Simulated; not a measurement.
**Single-point calculation, with input and output: Si**

Si (slab, 2 atoms in the cell), computed with DFT LDA, scalar-relativistic, plane waves, PAW, PAW set soft_1, no spin polarisation.

Figures and captions count atoms from 1; the log counts them from 0 in places.

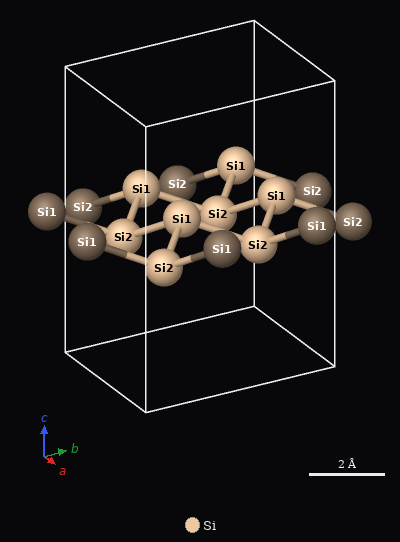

The structure (ball-and-stick view of the 2 × 2 repeat of the cell, with the vacuum cut short, seen slightly off an axis; neighbours outside the cell are drawn fainter; atoms are numbered from 1 in the order of the input). An atom can appear more than once, as a periodic image.

**Input file**
```yaml
crystal:
  lattice:
    - [3.708, 0.0, 0.0]
    - [-1.854, 3.2112221972, 0.0]
    - [0.0, 0.0, 28.0]
  atoms:
    - { symbol: Si, position: [0.3333333333, 0.6666666667, 0.5153035714] }
    - { symbol: Si, position: [0.6666666667, 0.3333333333, 0.4846964286] }
  periodic: [true, true, false]
basis:
  ecutwfc: 420
kpoints:
  mp_grid: { grid: [15, 15, 1] }
hamiltonian:
  xc: lda
  pseudopotentials: { kind: paw, paw: { folder: soft_1 } }
scf:
  occupations: { method: gaussian, width: 0.1 }
output:
  forces: true
  stress: true
  eigenvalues: true
  write_density: true
  write_potential: true
  elf: true
  volumetric_format: npy
```

Machine: 1 thread of Arm Neoverse V1, 24 GiB of memory available, shared host.

Run as:
```bash
dft run input.yaml --threads 1 --pin off --max-ram 3072MiB --backend cpu --events-out ev --progress --plain --runs-dir out
```

**Log**
```
Warning: [file] the record states the generating functional pbe (its physics header spells it `PBE`), which answers neither for hamiltonian.xc's functional nor for the lda family's — results may be inconsistent (PPs are generated against a specific XC)
Engine: dft, aarch64-unknown-linux-gnu
Pseudopotentials: kind: paw
Pseudopotential: Si, paw, valence charge 4, recommended cutoff 420 eV (normal), [file]
Functional definition: SPW92
  exchange = slater_x
  correlation = pw_c
Crystal: 2 atoms, lattice volume = 333.402 Å³
Basis set: ecut = 420 eV, 6525 PW (Γ)
Bands: 8, of which v1, the nominal top of the filled ones, is band 4 counted from 1 (3 counted from 0)
Symmetry: 12 space group operations
Space group: P-3m1 (ITA 164), of the structure as read, at distance tolerance 6.9e-5 Å
k-points: 27 of 225
Non-local potential: Si, projectors of the file, l = 0: 2, l = 1: 2, l = 2: 1
PAW form: soft (Blöchl's): semilocal exchange-correlation on the pseudo side does not see the compensation charge
PAW frozen core: Si, regenerated for the run's functional, and the local potential with it (the file was generated under x = pbe(κ = 0.804, μ = 0.2195149727645171), c = pbe(β = 0.06672455060314922))
PAW one-centre angular grid: Si, 110 points (default); XC on 64 Gauss nodes
Initial density: superposition of atomic densities (neutral atoms: chi_scale 0, normalization atom)
Initial wavefunctions: pseudopotential atomic-orbital guess
Functional: x = slater, c = lda
SCF iter   1: F=—  HF=-1216.144920 eV  |F-HF|=—  |Δ(HF+E_count)|=         —  Δρ=1.63e-2  dr2=1.46e0  ethr=3.10e-3  ⟨swp⟩=12.4  Hψ=3372  notcnv=0
preconditioner: auto → LDOS  [metal: Δε(μ)=0.000 eV  Ē_g=8.624 eV  σ=0.100 eV  W_gap=0.00  n_scr=12 (ndim 8)  ℏωp=5.8 eV  f_vac=0.764  D(μ)=0.20/eV (n_scr^D=2)  β→1.0]
SCF iter   2: F=—  HF=-1215.825196 eV  |F-HF|=—  |Δ(HF+E_count)|=   3.20e-1  Δρ=1.03e-2  dr2=8.36e-1  ethr=3.10e-3  ⟨swp⟩=5.0  Hψ=902  notcnv=0
SCF iter   3: F=—  HF=-1215.565335 eV  |F-HF|=—  |Δ(HF+E_count)|=   2.60e-1  Δρ=1.70e-3  dr2=1.86e-2  ethr=3.10e-3  ⟨swp⟩=4.5  Hψ=853  notcnv=0
SCF iter   4: F=—  HF=-1215.558560 eV  |F-HF|=—  |Δ(HF+E_count)|=   6.77e-3  Δρ=2.48e-4  dr2=2.87e-4  ethr=2.32e-4  ⟨swp⟩=2.9  Hψ=444  notcnv=0
SCF iter   5: F=—  HF=-1215.558462 eV  |F-HF|=—  |Δ(HF+E_count)|=   9.79e-5  Δρ=2.72e-5  dr2=5.57e-6  ethr=3.58e-6  ⟨swp⟩=3.2  Hψ=419  notcnv=0
SCF iter   6: F=—  HF=-1215.558473 eV  |F-HF|=—  |Δ(HF+E_count)|=   1.11e-5  Δρ=5.63e-6  dr2=1.23e-7  ethr=6.97e-8  ⟨swp⟩=3.3  Hψ=414  notcnv=0
SCF iter   7: F=-1215.558474 eV  HF=-1215.558474 eV  |F-HF|=2.71e-9  |Δ(HF+E_count)|=   1.52e-7  Δρ=1.35e-6  dr2=6.93e-9  ethr=1.25e-9  ⟨swp⟩=20.1  Hψ=2835  notcnv=0
SCF 1 converged in 7 iterations: F = -1215.558474 eV  dr2 = 6.93e-9
  greatest PAW one-centre occupation: 0.668 electrons in one spin orbital (limit 2), on the Si atom at site 1 (counted from 0), in its partial waves of l = 0
```

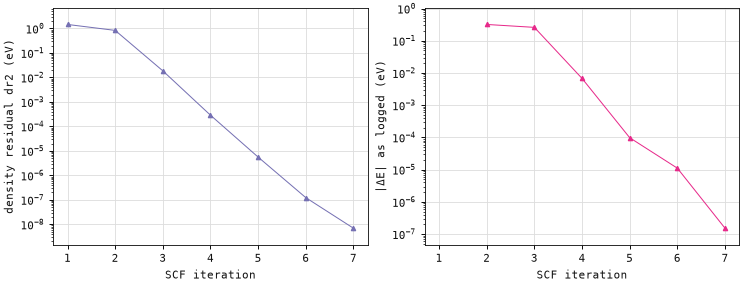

Convergence of the self-consistent field: density residual dr2 and size of the energy change against the SCF iteration. The residual falls at every step.

```
WARN: The output density's exchange-correlation potential varies sharply where the density is thin. Do not read a vacuum level from v_tot or v_xc, or from such a field of the output density. On a cell that repeats whose density bears no net charge and no dipole along the vacuum's axis use v_es (v_loc + v_h of the components); under efield.dipole_correction with no amplitude use v_es + v_field, which holds any external_charges[].barrier, or the levels of the report's work_function block, which leave it out; under a non-zero efield.amplitude the vacuum is tilted and has no level; on a cell that repeats and bears such a dipole with no correction it is tilted too, and efield.dipole_correction with no amplitude gives each side of its ramp a level where efield: is served; in a cell that repeats whose density bears a net charge (total_charge, or a fill off its count) it is curved and has none; of a slab under crystal.periodic whose density bears no net charge use v_es, which has a level on each side, short of where the two are joined; of another it falls or rises all the way out and has none; of a slab beside external_charges read slab_vacuum_level instead, which it has where they leave it neutral. The grid or the basis barely resolves most such structure, and the values can differ between equally converged runs; as a rule a tighter scf.convergence.dr2_threshold does not remove it. Where the density itself ripples (under the LDA too) a higher basis.ecutwfc lessens it. The files hold the spikes' plane waves up to the density's cutoff. Files: v_tot_of_output_density and the like, and their columns of v_z.tsv (output.write_potential); v_xc_of_output_density and the like, and their columns of v_comp_z.tsv (output.write_potential_components). Measured: with its Gaussian average of σ = 0.25 Å subtracted twice, the exchange-correlation potential is over 0.1 eV at 6 of the grid points where the equally averaged density (valence and model cores) is under 1e-3 e/Å³, and 0.117 eV at the most among them, at an averaged density of 1.4e-6 e/Å³. The input density's (outcome.potential() and, of a run that writes arrays, v_tot and v_xc) is over 0.1 eV, so measured, at 6 points of its own thin density, 0.116 eV at the most. See output.write_potential in the manual, Limitations
SCF converged after 7 iterations
Free energy (F): -1215.558474 eV
Harris-Foulkes:  -1215.558474 eV  (|F-HF|=2.71e-9)
Internal energy: -1215.557222 eV  (E = F + TS)
E sigma→0 (E₀):  -1215.557848 eV
Entropy (-TS):   -0.001251 eV (-0.626 meV/atom)
Fermi energy:    -4.504604 eV
--- Per-component energies (eV) ---
  E_band       = -72.089041
  E_kinetic    = 78.446979
  E_local      = -3041.820172  (includes V_loc(G=0)·N_el)
  E_nonlocal   = 48.196268
  E_hartree    = 1470.083608
  E_xc         = -110.179385
  E_vxc        = -93.585336  (∫ρ·V_xc dr)
  E_paw        = -969.361082  (= ΣΔE_a)
  E_vpaw       = -3.493069  (= ΣTr[D̂ρ^β])
  E_aug_tail   = 0.000078  (compensation charges beyond the density's cutoff)
  E_ewald      = 1308.907822
  E_core_change = 0.168662  (= ΣΔE_core)
  E_smearing   = -0.001251  (= −TS)
  E_closure    = -0.000000  (closes the sum)
  Σ components = -1215.558474   (vs F -1215.558474, Δ=0.00e0)
--- Forces (eV/Å), atoms counted from 1 ---
  atom   1  Si     0.00000000    -0.00000000    -1.31520976
  atom   2  Si    -0.00000000     0.00000000     1.31520976
  max |Σ_I F_I| component: 2.22e-16 eV/Å
--- 2D stress c σ (N/m, compression-positive) ---
        0.428133       0.000000       0.000000
       -0.000000       0.428133       0.000000
        0.000000       0.000000       0.000000
  P = ½ c Tr σ = 0.4281 N/m
--- Band table (eV; the first three rows and the last of 27) ---
  k-point 0: bands = ["-15.3333", "-8.2609", "-4.4694", "-4.4694", "-3.1563", "-1.0363", "-0.6061", "-0.6061"]
  k-point 1: bands = ["-15.2761", "-8.2169", "-4.9320", "-4.5915", "-3.1181", "-0.8887 (-0.8887°)", "-0.4353", "-0.3915"]
  k-point 2: bands = ["-15.1053", "-8.1002", "-5.8901", "-4.8870", "-3.0150", "-1.2350 (-1.2350°)", "-0.0703", "0.1684"]
  k-point 26: bands = ["-11.7251", "-11.7251", "-8.4616", "-4.7120", "-4.7120", "-1.1387", "1.8405", "1.8405"]
  ° read free of the cell's end (the report's vacuum.weakly_bound_levels)
```

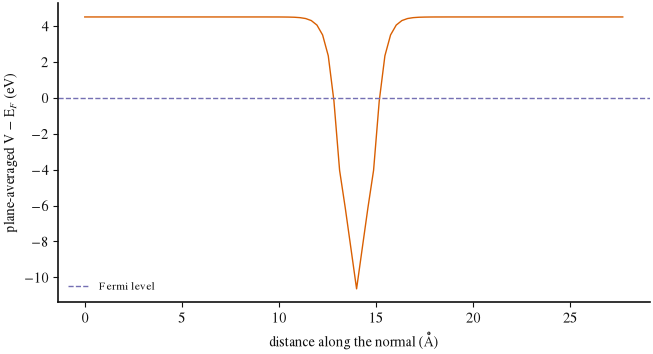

Plane average of the electrostatic potential energy of an electron across the cell, from the Fermi level. The vacuum level lies 4.50 eV above the Fermi level.

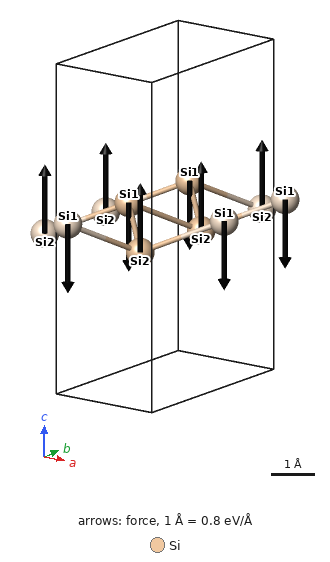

Forces on the atoms as black arrows (ball-and-stick view of the 1 × 2 repeat of the cell, with the vacuum cut short, seen slightly off an axis; neighbours outside the cell are drawn fainter; atoms are numbered from 1 in the order of the input). The largest act on Si1, Si2 (1.32 eV/Å). The geometry is not a stationary point of this energy.

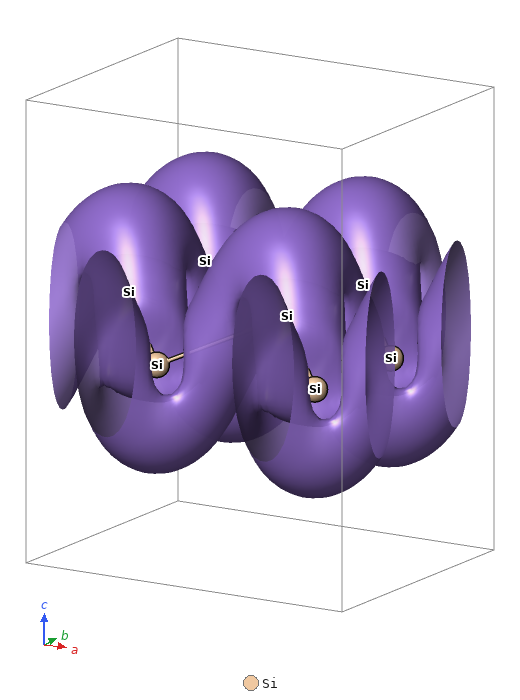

Isosurface of the ELF at 0.7 (purple), seen slightly off an axis. Only the valence region is drawn (cores and ρ < 0.01 e/Å³ removed). Sticks mark near contacts. The ELF exceeds this value in sheets that run through the cell in two directions, counted in one cell of 2 atoms. The fields are those of the smooth PAW valence density.

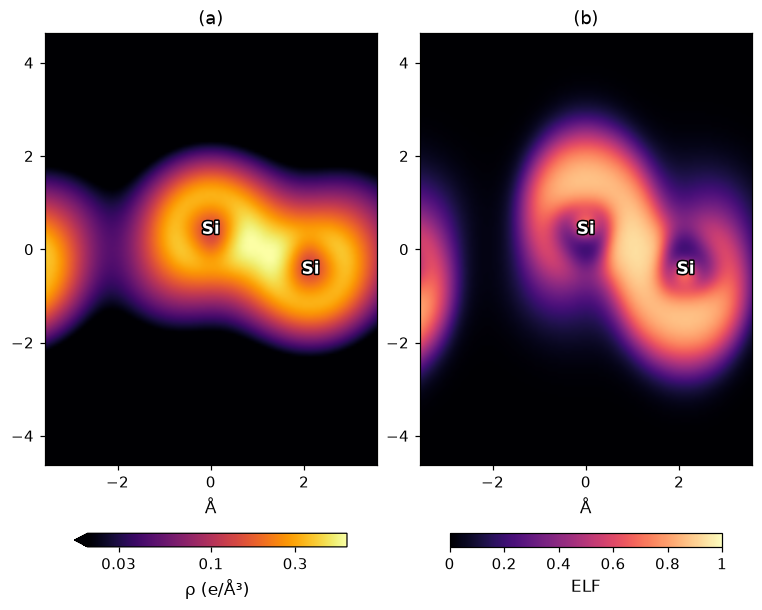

(a) valence pseudo-density; (b) electron localisation function on the (110) plane of the calculation cell, a cut from vacuum to vacuum. The density dies away to nearly zero in the vacuum.

**Key numbers**

```json
{"quantity": "outcome", "value": "converged"}
{"quantity": "electrons treated", "value": "8"}
{"quantity": "free energy", "value": "−1215.5585 eV"}
{"quantity": "work function, top face", "value": "4.50 eV"}
{"quantity": "work function, bottom face", "value": "4.50 eV"}
{"quantity": "Fermi energy", "value": "−4.505 eV"}
{"quantity": "gap on the k-point mesh", "value": "none (metallic)"}
{"quantity": "work function (upper face)", "value": "4.50 eV"}
{"quantity": "largest force (length of the vector)", "value": "1.315 eV/Å"}
{"quantity": "wall time", "value": "7.3 s"}
{"quantity": "peak memory", "value": "0.41 GiB"}
```

Warnings of the run: the PAW datasets were made with another functional; the exchange-correlation potential is rough where the density is thin.
